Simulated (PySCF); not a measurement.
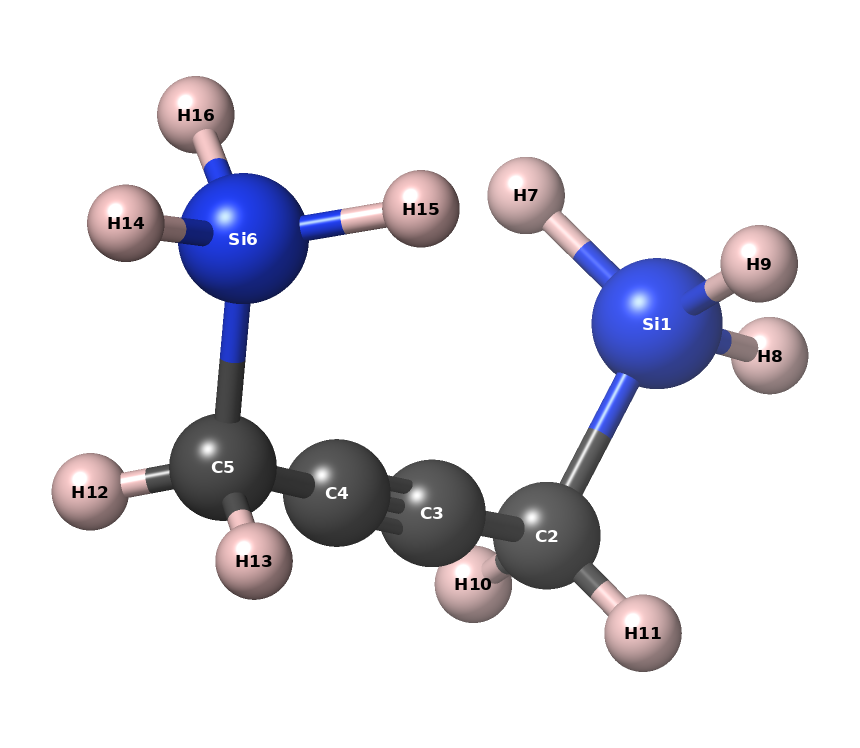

The geometry was computed by an optimisation with GFN2-xTB. No frequency run is at hand to confirm it as a minimum. Properties computed with B3LYP/pcJ-1 indirect spin-spin coupling, non-relativistic, gas phase (PySCF 2.14.0). Isotopes: 13C, 1H, 29Si.

Give the spin–spin coupling constants of these pairs, with the number of bonds between them: Si1/H7, Si1/C2, Si1/H9, C5/Si6, Si6/H15, Si1/C3, Si1/H10, Si1/H11, C4/Si6, Si6/H13, Si6/H12, Si1/C4, C3/Si6.

| pair | bonds apart | J (Hz) |
| --- | --- | --- |
| Si1, H7 | 1 | −220.0 |
| Si1, C2 | 1 | −47.5 |
| Si1, H9 | 1 | −219.3 |
| C5, Si6 | 1 | −47.5 |
| Si6, H15 | 1 | −220.0 |
| Si1, C3 | 2 | 6.7 |
| Si1, H10 | 2 | 6.9 |
| Si1, H11 | 2 | 6.9 |
| C4, Si6 | 2 | 6.7 |
| Si6, H13 | 2 | 6.9 |
| Si6, H12 | 2 | 6.9 |
| Si1, C4 | 3 | −3.8 |
| C3, Si6 | 3 | −3.8 |

The geometry is semi-empirical. Around Si such bond lengths and angles can be off by a tenth of an ångström or more and by several degrees, and values that hang on the shape move with them.

Cost: the B3LYP/pcJ-1 indirect spin-spin coupling run behind this (16 atoms in its input) took 4.1 min of wall time on one thread of Intel Xeon at 2.5 GHz, with a peak memory of 1.1 GiB. The host was shared with other jobs, which can slow a run.
